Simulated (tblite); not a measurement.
## Run report: Si$_{2}$N$_{2}$H$_{8}$S, geometry relaxation

System: Si$_{2}$N$_{2}$H$_{8}$S, SMILES N[SiH](N)[SiH2]S.
Method: GFN2-xTB, R-SCC (tblite 0.8.0).

The geometry comes from this level: GFN2-xTB.

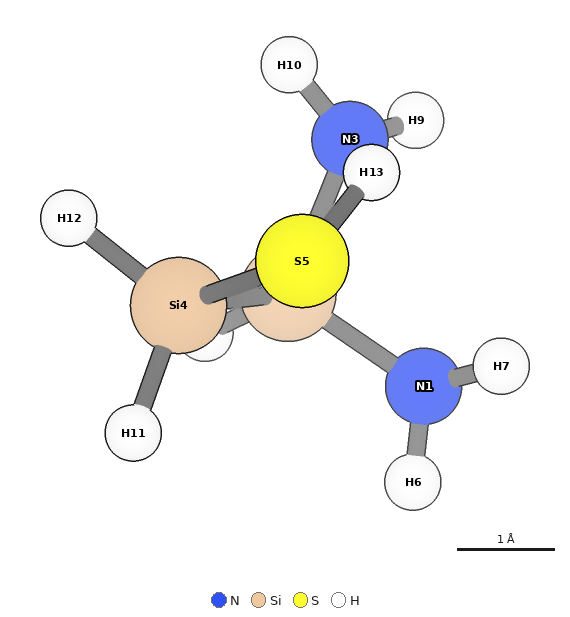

Figure 1. The structure as given in the input (ball-and-stick view, seen at a tilt; atoms are numbered from 1 in the order of the input). Bond lengths as drawn: H–N 1.01 Å, H–S 1.32 Å, H–Si 1.46 to 1.47 Å, N–Si 1.73 Å, Si–Si 2.31 Å and S–Si 2.17 Å.

### The input (calc.py)
```python
import json
import numpy as np
from ase.io import read
from tblite.ase import TBLite
from ase.units import Debye
from ase.optimize import LBFGS

system = read("geom.xyz")
start = system.get_positions()

system.calc = TBLite(method="GFN2-xTB", charge=0, verbosity=0)
opt = LBFGS(system, trajectory="opt.traj", logfile="-")
done = opt.run(fmax=0.5, steps=400)
print("converged:", done, "after", opt.nsteps, "steps")
print(f"E: {system.get_potential_energy():.6f} eV")
print(f"Dipole: {np.linalg.norm(system.get_dipole_moment()) / Debye:.4f} D")
print("Charges:", np.round(system.get_charges(), 4))
print("Final positions (angstrom):")
for a in system:
    print(f"{a.symbol:<2} {a.x:12.6f} {a.y:12.6f} {a.z:12.6f}")
print(f"largest displacement {np.linalg.norm(system.positions - start, axis=1).max():.4f} angstrom")
json.dump(dict(energy=system.get_potential_energy(), forces=system.get_forces().tolist(), dipole=system.get_dipole_moment().tolist(), charges=system.get_charges().tolist(),
               symbols=system.get_chemical_symbols(), start=start.tolist(), final=system.positions.tolist(), success=bool(done)), open("results.json", "w"))
```

### File geom.xyz
```
13

N     -1.292020     0.697420     1.386820
Si    -0.111640    -0.411950     0.791750
N      1.358530     0.470500     1.008930
Si    -0.156130    -0.982240    -1.448990
S     -0.013280     0.765810    -2.719280
H     -2.250910     0.394910     1.431060
H     -1.254380     1.650480     1.060870
H     -0.311260    -1.601210     1.636040
H      1.478920     0.964560     1.879560
H      2.227310     0.032450     0.749250
H     -1.404840    -1.563820    -1.938460
H      0.923620    -1.865810    -1.903660
H      0.806080     1.448900    -1.933880
```

Machine: 1 thread of Intel Xeon @ 2.50GHz (Skylake/Cascade Lake), 189 GiB of memory available, shared host.

Launch command:
```bash
python calc.py
```

### Output
```
Step     Time          Energy          fmax
LBFGS:    0 19:44:36     -453.702525        0.014641
converged: True after 0 steps
E: -453.702525 eV
Dipole: 3.7883 D
Charges: [-0.4139  0.4289 -0.4177  0.4132 -0.441   0.143   0.156  -0.114   0.153
  0.1397 -0.1053 -0.0987  0.1568]
Final positions (angstrom):
N     -1.292020     0.697420     1.386820
Si    -0.111640    -0.411950     0.791750
N      1.358530     0.470500     1.008930
Si    -0.156130    -0.982240    -1.448990
S     -0.013280     0.765810    -2.719280
H     -2.250910     0.394910     1.431060
H     -1.254380     1.650480     1.060870
H     -0.311260    -1.601210     1.636040
H      1.478920     0.964560     1.879560
H      2.227310     0.032450     0.749250
H     -1.404840    -1.563820    -1.938460
H      0.923620    -1.865810    -1.903660
H      0.806080     1.448900    -1.933880
largest displacement 0.0000 angstrom
```

### Key numbers

```json
{"quantity": "outcome", "value": "converged"}
{"quantity": "total energy", "value": "−16.673260 hartree"}
{"quantity": "largest force", "value": "0.015 eV/Å"}
{"quantity": "dipole moment", "value": "3.79 D"}
{"quantity": "wall time", "value": "1.7 s"}
{"quantity": "peak memory", "value": "0.087 GiB"}
```

### Notes

Settings chosen away from the usual ones: fmax. These settings are looser than, or depart from, a standard set-up, so the numbers are not reference values for this system.
